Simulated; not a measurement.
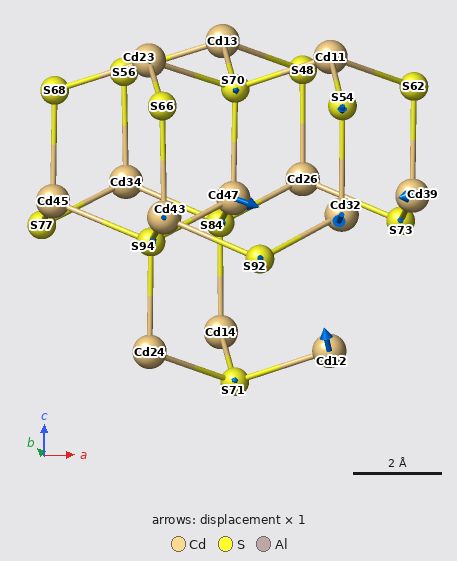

This is a relaxation of a defect cell of composition Cd47S47Al (cell charge −1). The starting structure is drawn; blue arrows show the displacements, at their true length.

A ball-and-stick model of the atoms within 5.0 Å of the atom that moves most (axes of the cell of the calculation (origin shifted)), seen from a free direction.

The calculation used DFT, PBEsol, PAW, plane waves. Settings: plane-wave cutoff 420 eV; k-point mesh 1 × 1 × 1; mesh shifted by (0.25, 0.25, 0.25); no spin polarisation; atoms relaxed in a fixed cell; force threshold 0.03 eV/Å; at most 80 steps.

> What happened in the run?

Cd47 moves most: 0.65 Å along [3 −1 −1]. By element the largest moves are Cd 0.65 Å, S 0.24 Å, Al 0.02 Å. The lattice vectors keep their values. Near-neighbour distances that change, for instance: Cd47–S94 2.504 → 2.683 Å, Cd32–S54 2.498 → 2.651 Å, Cd12–S71 2.471 → 2.587 Å, Cd47–S70 2.516 → 2.628 Å. Bond angles that change, for instance: Cd45–S94–Cd47 109.1° → 125.8°, S70–Cd47–S94 110.8° → 94.1°, S84–Cd47–S94 109.6° → 95.1°. The energy falls by 2.067 eV per cell of the calculation in 8 geometry steps. The largest force component goes from 1.2 to 0.012 eV/Å.

Limits of the set-up: the cell is charged, on a uniform background, and energies carry no finite-size correction.

Run time: the run behind this (95 atoms in its input, 3 SCF iterations) took 25 s of wall time on one NVIDIA GB300 GPU, with 8 threads of Arm Neoverse V2. Launch command: `dft run in.yaml --threads 8 --pin off --max-ram 118750MiB --runs-dir r --events-out ev --progress --plain --backend cuda --devices 0,`. The host was shared, and the program was a development build.
